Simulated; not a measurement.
# Electroresistance of NbB2/AlN/Mg, part 3 of 7

Both polarities of the barrier in NbB2/AlN/Mg, relaxed and compared. The lower electrode is NbB2 AlB2(0001), the upper one Mg hcp(0001); the barrier is AlN zinc blende(111) (whole bilayers). In the first transport cell, after relaxation, the nearest pair of electrode and barrier is B–N at 1.58 Å, along the normal, at the lower face and Mg–Al at 3.15 Å, at a slant, at the upper one. All share a net of side 3.11 Å, which strains the lower electrode by +0.0 %, the upper one by -2.5 % and the barrier by +0.0 %, against typed lattice constants near PBE's. The first steps treat the bulk electrodes alone.

PBE DFT, plane waves, PAW files (the session's first sound run).

So far: Set-up; The strained electrode, 3 atoms, electrode NbB2 AlB2(0001); Layer spacing of the electrode, 2 atoms, electrode Mg hcp(0001).

**4. Relaxing the interfaces, box 40.7 Å, polarity N face on the lower electrode**

System of this step: NbB2/AlN/Mg. The cell holds 18 atoms: 2 Nb, 4 B, 4 N, 4 Al and 4 Mg. Cell: a = 3.110 Å, b = 3.110 Å, c = 40.736 Å, α = 90.0°, β = 90.0°, γ = 120.0°. Vacuum lies along c.

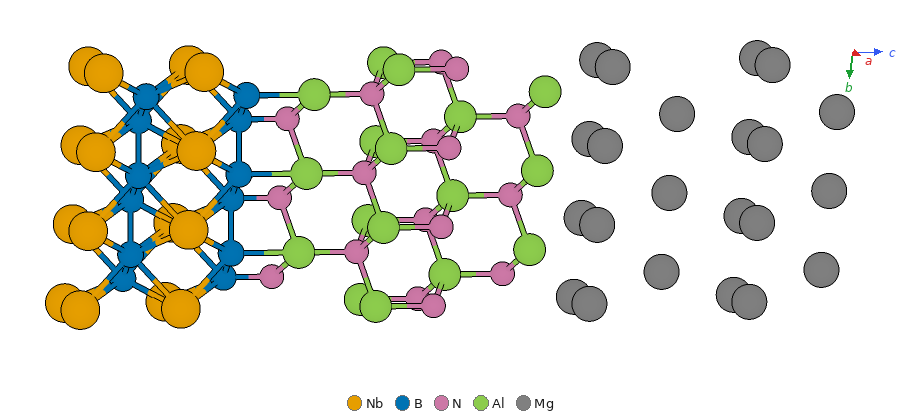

The cell of this step (niobium orange, boron blue, nitrogen pink, aluminium green, magnesium grey). 1×3×1 cells are drawn. Some periodic images of atoms are drawn too.

Tunnelling depends exponentially on distance, so the interfaces are relaxed first. A short slab in vacuum serves: only the barrier and the layers next to it are taken over, and later cells can add or drop layers in the barrier's middle. The dipole correction removes the field that unlike faces would set up across the vacuum.

input.yaml

```yaml
crystal:
  lattice:
    - [3.11, 0.0, 0.0]
    - [-1.555, 2.6933390058, 0.0]
    - [0.0, 0.0, 40.7362057345]
  atoms:
    - { symbol: Nb, position: [0.0, 0.0, 0.1963854968] }
    - { symbol: B, position: [0.33333333, 0.66666667, 0.2371354874] }
    - { symbol: B, position: [0.66666667, 0.33333333, 0.2371354874] }
    - { symbol: Nb, position: [0.0, 0.0, 0.2778854779] }
    - { symbol: B, position: [0.33333333, 0.66666667, 0.3186354685] }
    - { symbol: B, position: [0.66666667, 0.33333333, 0.3186354685] }
    - { symbol: "N", position: [0.33333333, 0.66666667, 0.3579125679] }
    - { symbol: Al, position: [0.66666667, 0.33333333, 0.3735072146] }
    - { symbol: "N", position: [0.66666667, 0.33333333, 0.420291155] }
    - { symbol: Al, position: [0.0, 0.0, 0.4358858017] }
    - { symbol: "N", position: [0.0, 0.0, 0.482669742] }
    - { symbol: Al, position: [0.33333333, 0.66666667, 0.4982643888] }
    - { symbol: "N", position: [0.33333333, 0.66666667, 0.5450483291] }
    - { symbol: Al, position: [0.66666667, 0.33333333, 0.5606429759] }
    - { symbol: Mg, position: [0.0, 0.0, 0.6091519991] }
    - { symbol: Mg, position: [0.33333333, 0.66666667, 0.6739728338] }
    - { symbol: Mg, position: [0.0, 0.0, 0.7387936685] }
    - { symbol: Mg, position: [0.33333333, 0.66666667, 0.8036145032] }
kpoints:
  mp_grid: { grid: [8, 8, 1] }
scf:
  occupations: { method: fermi_dirac, width: 0.1 }
  max_iter: 150
hamiltonian:
  xc: pbe
efield:
  axis: 3
  dipole_correction: true
relax:
  f_tol: 0.04
  max_steps: 90
output:
  forces: true
```

On the command line:

```
$ dft run input.yaml --threads 4 --pin off --max-ram 12288MiB --backend cpu --events-out ev --progress --plain --runs-dir out
```

Numbers of over 12 decimals in the logs are rounded to 6 here.

Log:

```text
[...]
Crystal: 18 atoms, lattice volume = 341.218 Å³
Basis set: ecut = 420 eV, 6617 PW (Γ), exchange–correlation on 48×48×576 points (8 copies of the dense FFT grid, shifted against one another)
Bands: 73, of which v1, the nominal top of the filled ones, is band 55 counted from 1 (54 counted from 0)
Symmetry: 6 space group operations
[...]
k-points: 10 of 64 (time reversal used)
[...]
SCF iter   1: F=—  HF=-21118.722873 eV  |F-HF|=—  |Δ(HF+E_count)|=         —  Δρ=1.12e-2  dr2=4.11e1  ethr=1.77e-3  p=0.027 e·Å  D=1.44e-2 V/Å  ΔV_dip=-0.59 eV  dr2_dipole=4.19e1  V_vac-E_F(+/−)=4.02/4.60 eV  ⟨swp⟩=14.7  Hψ=4942  notcnv=0  defer=9
efield: sawtooth ramp at fractional position 0.9500 (placed from the atoms, in the widest stretch of the axis that holds none; the zero of the levels goes with the place), width 0.1000; the density the first Hamiltonian is built on has a dipole p = 0.027 e·Å; the dipole correction subtracts the counter field D = 1.44e-2 V/Å, which shifts the + side's vacuum level by -0.59 eV against the − side's; the planar-averaged density in the ramp window peaks in size at 5.0e-5 e/Å³
[...]
SCF iter   2: F=—  HF=-21118.494286 eV  |F-HF|=—  |Δ(HF+E_count)|=   2.29e-1  Δρ=7.30e-3  dr2=1.01e1  ethr=1.77e-3  p=0.048 e·Å  D=2.56e-2 V/Å  ΔV_dip=-1.04 eV  dr2_dipole=1.09e1  V_vac-E_F(+/−)=3.71/4.75 eV  ⟨swp⟩=2.9  Hψ=976  notcnv=0  defer=22
[...]
SCF iter   8: F=-21118.400666 eV  HF=-21118.400683 eV  |F-HF|=1.72e-5  |Δ(HF+E_count)|=   1.04e-5  Δρ=4.66e-5  dr2=1.65e-5  ethr=3.64e-8  p=0.035 e·Å  D=1.88e-2 V/Å  ΔV_dip=-0.76 eV  dr2_dipole=5.12e-6  V_vac-E_F(+/−)=3.80/4.57 eV  ⟨swp⟩=3.2  Hψ=2510  notcnv=0
WARN: efield: at this solve's end the planar-averaged density reaches 1.86e-5 e/Å³ inside the ramp window [0.9255, 0.0745] (bound 1e-5 e/Å³); the window's nearer edge stands 4.96 Å from this solve's nearest atom along the axis. Its work functions, free energy, forces, stress, dipole, levels and responses can be off, and this figure does not tell by how much. A short vacuum, a low `basis.ecutwfc` or `basis.ecutrho_ratio` and negative occupations (`scf.occupations.method`) can put density there. See the manual's quickstart, § The vacuum guard
SCF 1 converged in 8 iterations: F = -21118.400666 eV  dr2 = 1.65e-5
[...]
relax step   1: F+E_penalty+E_count = -21118.40066572 eV  Δ(F+E_penalty+E_count) = +0.000e0 eV  max|allowed force component| = 4.871e0 eV/Å  Δτ_max = 0.0000 Å  (8 SCF iters, dr2 threshold 4.00e-5 eV, accepted)
[...]
SCF iter   1: F=—  HF=-21119.885246 eV  |F-HF|=—  |Δ(HF+E_count)|=         —  Δρ=8.42e-3  dr2=3.05e0  ethr=2.80e-3  p=0.035 e·Å  D=1.88e-2 V/Å  ΔV_dip=-0.76 eV  dr2_dipole=2.60e0  V_vac-E_F(+/−)=3.89/4.65 eV  ⟨swp⟩=1.0  Hψ=2885  notcnv=0  defer=19
efield: sawtooth ramp at fractional position 0.9500 (handed on by an earlier solve), width 0.1000; the density the first Hamiltonian is built on has a dipole p = 0.035 e·Å; the dipole correction subtracts the counter field D = 1.88e-2 V/Å, which shifts the + side's vacuum level by -0.76 eV against the − side's; the planar-averaged density in the ramp window peaks in size at 1.4e-5 e/Å³
[...]
SCF iter   2: F=—  HF=-21119.793738 eV  |F-HF|=—  |Δ(HF+E_count)|=   9.15e-2  Δρ=4.91e-3  dr2=2.95e-1  ethr=2.77e-3  p=0.031 e·Å  D=1.65e-2 V/Å  ΔV_dip=-0.67 eV  dr2_dipole=1.24e-1  V_vac-E_F(+/−)=3.79/4.46 eV  ⟨swp⟩=2.3  Hψ=1175  notcnv=0  defer=20
[...]
SCF iter   7: F=-21119.756434 eV  HF=-21119.756467 eV  |F-HF|=3.24e-5  |Δ(HF+E_count)|=   2.19e-5  Δρ=6.73e-5  dr2=3.88e-5  ethr=9.09e-8  p=0.033 e·Å  D=1.74e-2 V/Å  ΔV_dip=-0.71 eV  dr2_dipole=2.94e-7  V_vac-E_F(+/−)=3.80/4.51 eV  ⟨swp⟩=3.1  Hψ=2604  notcnv=0
[...]
SCF 2 converged in 7 iterations: F = -21119.756434 eV  dr2 = 3.88e-5
relax step   2: F+E_penalty+E_count = -21119.75643420 eV  Δ(F+E_penalty+E_count) = -1.356e0 eV  max|allowed force component| = 2.447e0 eV/Å  Δτ_max = 0.1919 Å  (7 SCF iters, dr2 threshold 1.00e-4 eV, accepted)
SCF iter   1: F=—  HF=-21120.307679 eV  |F-HF|=—  |Δ(HF+E_count)|=         —  Δρ=8.84e-3  dr2=4.00e0  ethr=3.10e-3  p=0.033 e·Å  D=1.74e-2 V/Å  ΔV_dip=-0.71 eV  dr2_dipole=3.07e0  V_vac-E_F(+/−)=3.86/4.56 eV  ⟨swp⟩=4.9  Hψ=2195  notcnv=0  defer=23
[...]
SCF iter   6: F=-21120.169918 eV  HF=-21120.169975 eV  |F-HF|=5.62e-5  |Δ(HF+E_count)|=   1.98e-5  Δρ=7.02e-5  dr2=5.48e-5  ethr=9.09e-8  p=0.033 e·Å  D=1.77e-2 V/Å  ΔV_dip=-0.72 eV  dr2_dipole=1.21e-5  V_vac-E_F(+/−)=3.80/4.52 eV  ⟨swp⟩=3.0  Hψ=2604  notcnv=0
[...]
SCF 3 converged in 6 iterations: F = -21120.169918 eV  dr2 = 5.48e-5
relax step   3: F+E_penalty+E_count = -21120.16991844 eV  Δ(F+E_penalty+E_count) = -4.135e-1 eV  max|allowed force component| = 7.283e-1 eV/Å  Δτ_max = 0.1945 Å  (6 SCF iters, dr2 threshold 1.00e-4 eV, accepted)
[...]
relax step   4: F+E_penalty+E_count = -21120.26886370 eV  Δ(F+E_penalty+E_count) = -9.895e-2 eV  max|allowed force component| = 2.443e-1 eV/Å  Δτ_max = 0.1902 Å  (6 SCF iters, dr2 threshold 4.70e-5 eV, accepted)
[...]
relax step   5: F+E_penalty+E_count = -21120.30211970 eV  Δ(F+E_penalty+E_count) = -3.326e-2 eV  max|allowed force component| = 6.581e-2 eV/Å  Δτ_max = 0.2000 Å  (7 SCF iters, dr2 threshold 5.29e-6 eV, accepted)
SCF iter   1: F=—  HF=-21120.310133 eV  |F-HF|=—  |Δ(HF+E_count)|=         —  Δρ=2.28e-3  dr2=2.09e-1  ethr=1.43e-3  p=0.038 e·Å  D=2.02e-2 V/Å  ΔV_dip=-0.82 eV  dr2_dipole=8.64e-2  V_vac-E_F(+/−)=3.70/4.52 eV  ⟨swp⟩=4.4  Hψ=1629  notcnv=0  defer=29
[...]
SCF iter   8: F=-21120.304355 eV  HF=-21120.304355 eV  |F-HF|=3.92e-8  |Δ(HF+E_count)|=   1.37e-8  Δρ=2.85e-6  dr2=5.84e-8  ethr=9.09e-11  p=0.039 e·Å  D=2.05e-2 V/Å  ΔV_dip=-0.83 eV  dr2_dipole=1.31e-10  V_vac-E_F(+/−)=3.68/4.52 eV  ⟨swp⟩=5.0  Hψ=2446  notcnv=0
[...]
SCF 6 converged in 8 iterations: F = -21120.304355 eV  dr2 = 5.84e-8
relax step   6: F+E_penalty+E_count = -21120.30435483 eV  Δ(F+E_penalty+E_count) = -2.235e-3 eV  max|allowed force component| = 3.321e-2 eV/Å  Δτ_max = 0.0489 Å  (8 SCF iters, accepted)
SCF converged after 8 iterations
Free energy (F): -21120.304355 eV
[...]
Internal energy: -21120.120837 eV  (E = F + TS)
E sigma→0 (E₀):  -21120.212596 eV
Entropy (-TS):   -0.183518 eV (-10.195 meV/atom)
Fermi energy:    5.356338 eV
Dipole field:    D = 0.020483 V/Å  (p = 0.038625 e·Å, saw-weighted, corrected)
Work function:   Φ+ = 3.6815 eV   Φ− = 4.5163 eV
Levels:          The Fermi level and band energies are counted from a zero that moves with the ramp; work functions are not
Vacuum region:   at the solve's end the planar-averaged density reaches 3.20e-5 e/Å³ inside the ramp window [0.9255, 0.0745] (bound 1e-5 e/Å³)
[...]
--- Forces (eV/Å), atoms counted from 1 ---
  atom   1  Nb     0.00000000     0.00000000     0.00802026
  atom   2  B      0.00000000     0.00000000    -0.00183290
  atom   3  B      0.00000000     0.00000000    -0.00022689
  atom   4  Nb     0.00000000     0.00000000     0.00924770
  atom   5  B      0.00000000     0.00000000    -0.03320687
  atom   6  B      0.00000000     0.00000000    -0.00440245
  atom   7  N      0.00000000     0.00000000     0.02160659
  atom   8  Al     0.00000000     0.00000000     0.00165905
  atom   9  N     -0.00000000     0.00000000     0.00442527
  atom  10  Al     0.00000000     0.00000000    -0.01237233
  atom  11  N      0.00000000     0.00000000     0.00770460
  atom  12  Al     0.00000000    -0.00000000    -0.00753517
  atom  13  N     -0.00000000     0.00000000     0.00667065
  atom  14  Al     0.00000000     0.00000000    -0.00486428
  atom  15  Mg     0.00000000     0.00000000     0.00172830
  atom  16  Mg     0.00000000     0.00000000     0.00192795
  atom  17  Mg     0.00000000     0.00000000     0.00472180
  atom  18  Mg     0.00000000     0.00000000    -0.00329438
  max |Σ_I F_I| component: 2.31e-5 eV/Å
--- Relaxed structure (6 steps of the walk, 6 accepted, 0 SCFs on fresh bases) ---
  F+E_penalty+E_count = -21120.30435483 eV   max|allowed force component| = 3.321e-2 eV/Å
  atoms:
    - { symbol: Nb, position: [1.4391779952674168e-17, -2.3300976923447224e-17, 0.193146] }
    - { symbol: B, position: [0.333333, 0.666667, 0.230870] }
    - { symbol: B, position: [0.666667, 0.333333, 0.229741] }
    - { symbol: Nb, position: [1.4391779952674146e-17, -2.330097692344727e-17, 0.271972] }
    - { symbol: B, position: [0.333333, 0.666667, 0.318224] }
    - { symbol: B, position: [0.666667, 0.333333, 0.306133] }
    - { symbol: N, position: [0.333333, 0.666667, 0.357035] }
    - { symbol: Al, position: [0.666667, 0.333333, 0.371456] }
    - { symbol: N, position: [0.666667, 0.333333, 0.418358] }
    - { symbol: Al, position: [1.439177995267417e-17, -2.330097692344722e-17, 0.433876] }
    - { symbol: N, position: [1.439177995267417e-17, -2.330097692344722e-17, 0.480785] }
    - { symbol: Al, position: [0.333333, 0.666667, 0.496255] }
    - { symbol: N, position: [0.333333, 0.666667, 0.543211] }
    - { symbol: Al, position: [0.666667, 0.333333, 0.559527] }
    - { symbol: Mg, position: [1.4391779952674168e-17, -2.3300976923447224e-17, 0.623058] }
    - { symbol: Mg, position: [0.333333, 0.666667, 0.686965] }
[...]
- { symbol: Mg, position: [0.333333, 0.666667, 0.814614] }
```

It took 25 s on 4 threads of Intel Xeon Platinum 8223CL at 3.00GHz (Skylake/Cascade Lake), shared host; peak memory 0.97 GiB.

Step by step:

```
step  energy less that of the first step (eV)  largest force component (eV/Å)
   1                                   0.0000                          4.8709
   2                                  -1.3558                          2.4472
   3                                  -1.7693                          0.7283
   4                                  -1.8682                          0.2443
   5                                  -1.9015                          0.0658
   6                                  -1.9037                          0.0332
```

The run keeps the 6 symmetry operations that it works with, so distortions that break them were not tested.

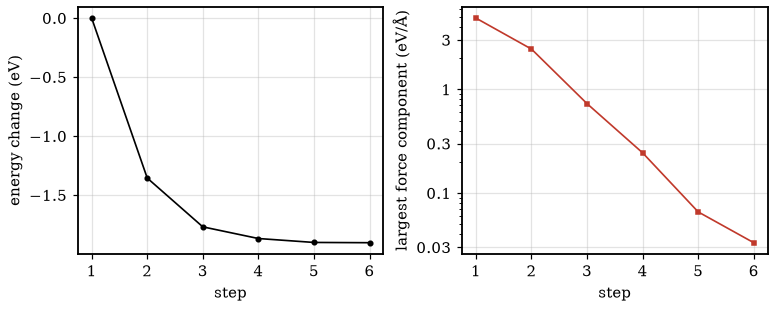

Energy and largest force along the relaxation.

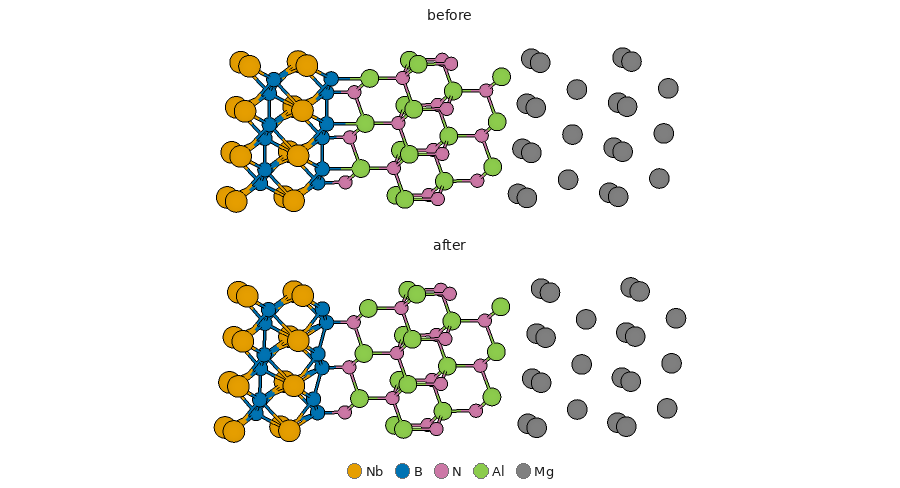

Before and after, at one scale.

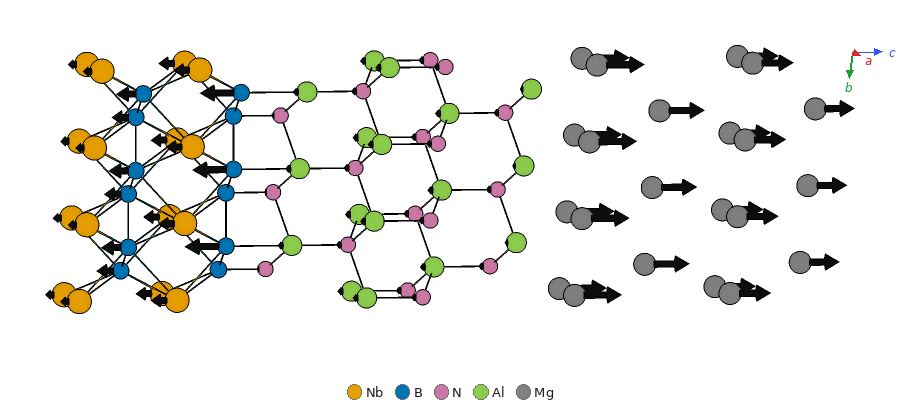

Displacements in the relaxation, exaggerated; the longest in the cell stands for 0.57 Å. 1×3×1 cells are drawn. Some periodic images of atoms are drawn too.

The atoms that moved most (Å):

```
atom     dx     dy      dz  length
Mg15  0.000  0.000   0.566   0.566
Mg16  0.000  0.000   0.529   0.529
  B6  0.000  0.000  -0.509   0.509
Mg17  0.000  0.000   0.470   0.470
Mg18  0.000  0.000   0.448   0.448
  B3  0.000  0.000  -0.301   0.301
  B2  0.000  0.000  -0.255   0.255
 Nb4  0.000  0.000  -0.241   0.241
```

Numbers from this step:

- free energy: -21120.3044 eV
- Fermi energy: 5.356 eV

The largest force component on a free atom ends at 0.033 eV/Å. At one or more of this run's solves the program warned of density in the dipole ramp over its bound, where dipole, forces and levels can be off.

(Continued in part 4 of 7.)

[Logs are printed without paths, hosts, clocks, repeated set-up lines and the standing remarks that a program may print on its own settings, such as how far it seeks lower states.]

[Hosts, paths, dates, database ids (printed as entryN), source tags and the programs' standing remarks are cut or masked in the printed files.]
